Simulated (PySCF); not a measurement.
# C2HO (SMILES C#C[O]): UM06-2X/6-31G(d) (density fitting with cc-pvdz-jkfit, spherical functions)

What is the vertical doublet–quartet gap of C2HO at UM06-2X/6-31G* (density fitting with cc-pvdz-jkfit, spherical functions)? The job is set up through a Python script.

The calculation is run with PySCF 2.14.0.

2 further runs of the same task are left out: 2 set aside as unsound or not needed.

## 1. The molecule

C2HO has 4 atoms, charge 0, and is taken as a doublet. As SMILES, `C#C[O]`. The coordinates come from a PBE0-D4/def2-TZVP relaxation.

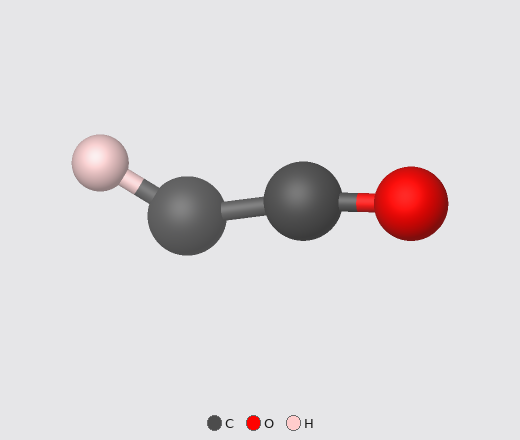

The structure, seen from a chosen angle (carbon dark grey, oxygen red, hydrogen pink).

## 2. The energy at UM06-2X/6-31G(d) (density fitting with cc-pvdz-jkfit, spherical functions)

The input, input.py:

```python
from pyscf import gto, dft

molecule = gto.M(
    atom='''
C   -0.562500   0.217400  -0.417800
C    0.342300  -0.396600   0.262400
O    1.068800  -1.106500   0.836800
H   -0.793100   1.225500  -0.701600
''',
    verbose=4,
    charge=0,
    max_memory=1860,
    basis='6-31g*',
    spin=1,
)

ks = dft.UKS(molecule, xc='m06-2x')
ks = ks.density_fit(auxbasis='cc-pvdz-jkfit')
ks.grids.level = 4
ks.conv_tol = 1e-10
ks.kernel()
if not ks.converged:
    ks = ks.newton().run(ks.mo_coeff, ks.mo_occ)

e_final = ks.e_tot
print('Final energy', e_final)
```

Started as:

```bash
OMP_NUM_THREADS=1 python input.py
```

Standard output:

```text
PySCF version 2.14.0

[INPUT] num. atoms = 4
[INPUT] num. electrons = 21
[INPUT] charge = 0
[INPUT] spin (= nelec alpha-beta = 2S) = 1
[INPUT] symmetry False subgroup None
[INPUT] Mole.unit = angstrom
[INPUT] Symbol           X                Y                Z      unit          X                Y                Z       unit  Magmom
[INPUT]  1 C     -0.562500000000   0.217400000000  -0.417800000000 AA   -1.062970945068   0.410826459480  -0.789527574843 Bohr   0.0
[INPUT]  2 C      0.342300000000  -0.396600000000   0.262400000000 AA    0.646853252439  -0.749465381003   0.495864135086 Bohr   0.0
[INPUT]  3 O      1.068800000000  -1.106500000000   0.836800000000 AA    2.019739281935  -2.090981956831   1.581322821036 Bohr   0.0
[INPUT]  4 H     -0.793100000000   1.225500000000  -0.701600000000 AA   -1.498741789393   2.315859365654  -1.325831848995 Bohr   0.0

nuclear repulsion = 52.6043096333968
number of shells = 20
number of NR pGTOs = 85
number of NR cGTOs = 44
basis = 6-31g*
ecp = {}

[... 36 lines left out ...]
WARN: HOMO -0.252560145207064 >= LUMO -0.252560145207065
[... 58 lines left out ...]
converged SCF energy = -151.851858764946  <S^2> = 0.76127764  2S+1 = 2.011246
Final energy -151.85185876494575
```

It took 12 s on 1 thread of Arm Neoverse V1, shared host; peak memory 0.28 GiB.

## 3. The quartet at the same level

The input, job.py:

```python
from pyscf import gto, dft

mol = gto.M(
    atom=[
    ('C', (-0.562500, 0.217400, -0.417800)),
    ('C', (0.342300, -0.396600, 0.262400)),
    ('O', (1.068800, -1.106500, 0.836800)),
    ('H', (-0.793100, 1.225500, -0.701600)),
],
    max_memory=1860,
    verbose=3,
    spin=3,
    basis='6-31g*',
)

mf = dft.UKS(mol)
mf.xc = 'm06-2x'
mf = mf.density_fit(auxbasis='cc-pvdz-jkfit')
mf.grids.level = 4
mf.conv_tol = 1e-10
mf.kernel()
if not mf.converged:
    mf = mf.newton().run(mf.mo_coeff, mf.mo_occ)

etot = mf.e_tot
print('Final energy', etot)
```

Started as:

```bash
OMP_NUM_THREADS=1 python job.py
```

Standard output:

```text
WARN: HOMO 0.0122132306750555 >= LUMO -0.270457554752356

WARN: HOMO -0.117030262920379 >= LUMO -0.148968158518283

converged SCF energy = -151.682919482353  <S^2> = 3.7640069  2S+1 = 4.0069973
Final energy -151.6829194823525
```

It took 12 s on 1 thread of Arm Neoverse V1, shared host; peak memory 0.27 GiB.

## 4. Summary of results

At UM06-2X/6-31G* (density fitting with cc-pvdz-jkfit, spherical functions):

```
                                        quantity          value
                           doublet: total energy  -151.85186 Eh
                          doublet: dipole moment         1.83 D
     doublet: HOMO energy (highest over α and β)       -8.32 eV
      doublet: LUMO energy (lowest over α and β)       -2.92 eV
                                   doublet: ⟨S²⟩          0.761
                           quartet: total energy  -151.68292 Eh
                          quartet: dipole moment         1.91 D
     quartet: HOMO energy (highest over α and β)       -3.54 eV
      quartet: LUMO energy (lowest over α and β)       -2.75 eV
                                   quartet: ⟨S²⟩          3.764
vertical energy of the quartet above the doublet       4.597 eV
```

At this shape the quartet lies 4.60 eV (444 kJ/mol) above the doublet.
